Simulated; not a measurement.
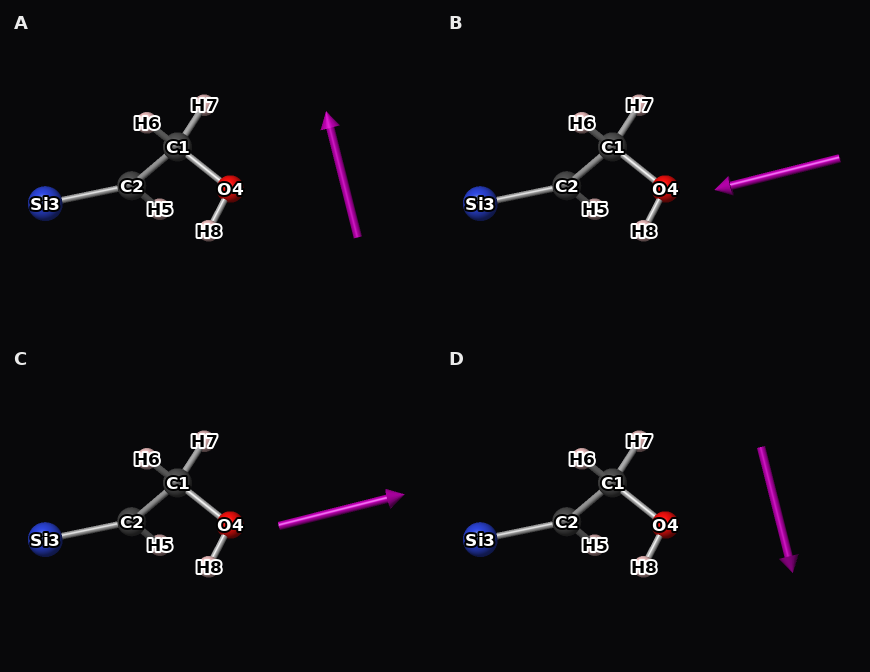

The same molecule four times, each with an arrow. Computed geometry: PBE0-D4/def2-TZVP optimisation. No frequency run is at hand to confirm it as a minimum. Properties computed with RKS PBE0-D4/def2-TZVP.

Question: Which arrow points along the dipole moment, from the negative to the positive end?

Answer: B. The dipole moment is 1.69 D; it points from the side of O4 to the side of Si3 (the outermost atoms at the two ends).

The PBE0-D4/def2-TZVP run behind this (8 atoms in its input) needed 80 s of wall time on 2 threads of Arm Neoverse V1. The host was shared with other jobs. The program was a development build.
